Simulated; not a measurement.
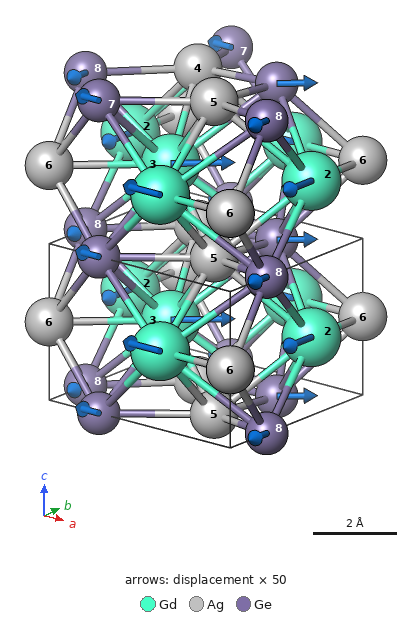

A relaxation of solid GdAgGe (a generated structure, set up in P-62m). The starting structure is drawn; blue arrows show the displacements (the part carried along by the change of the cell is left out), magnified 50 times.

A ball-and-stick model of the cell of the calculation, repeated 1 × 1 × 2 with one cell outlined, seen slightly off an axis.

Method: DFT r2SCAN, scalar-relativistic, plane waves, PAW. Set-up: plane-wave cutoff 500 eV; k-point mesh 6 × 6 × 8; occupations gaussian; smearing width 0.05 eV; collinear spin; cell and atoms relaxed; force threshold 0.01 eV/Å; at most 50 steps.

What did the optimiser do to the structure, and how much energy did it gain?

Answer. The largest moves relative to the cell, 0.032 Å, are those of Gd atoms. By element the largest moves are Gd 0.032 Å, Ge 0.020 Å. Ag stays in place. The volume changes by −1.0 %, with a = b 7.659 → 7.401 Å (−3.4 %), c 3.872 → 4.104 Å (+6.0 %). Near-neighbour distances that change, for instance: Ag–Ge 2.806 → 2.725 Å, Ag–Gd 2.967 → 2.899 Å, Ag–Ge 2.857 → 2.872 Å, Gd–Ge 3.276 → 3.291 Å. The space group stays P-62m (No. 189). Over 5 accepted moves (6 points after the start) the energy falls by 0.157 eV per cell of the calculation. The largest force component goes from 0.27 to 0.0033 eV/Å. Pressure: −0.97 GPa at the start and 0.00 GPa at the end. The SCF was repeated once at an unchanged geometry on a basis and grid sized afresh for the cell, which shifted the energy by 0.8 meV per cell of the calculation at most. The run took 7.1 min on 8 threads of Arm Neoverse V1 (shared host), peak memory 2.7 GiB.
